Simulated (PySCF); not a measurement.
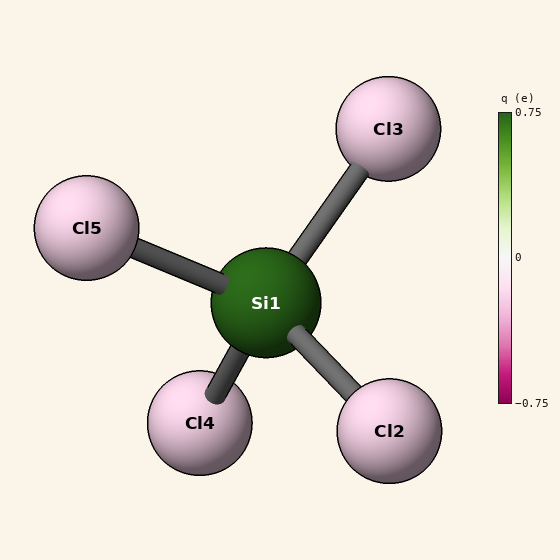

Atoms are coloured by their Mulliken charges. The geometry was computed by an optimisation with B3LYP/def2-SVP. Method: RKS-based B3LYP, Si def2-SVP, Cl def2-SVP; non-relativistic; density fitting (PySCF 2.14.0).

Give the Mulliken charges atom by atom.

```
atom  value (e)
 Si1       0.73
 Cl2      −0.18
 Cl3      −0.18
 Cl4      −0.18
 Cl5      −0.18
```

Mulliken values depend strongly on the basis set and can even reverse the polarity of a bond.

Timing: the PySCF run behind this (5 atoms in its input) needed 8.3 s of wall time on 4 threads (processor not recorded).
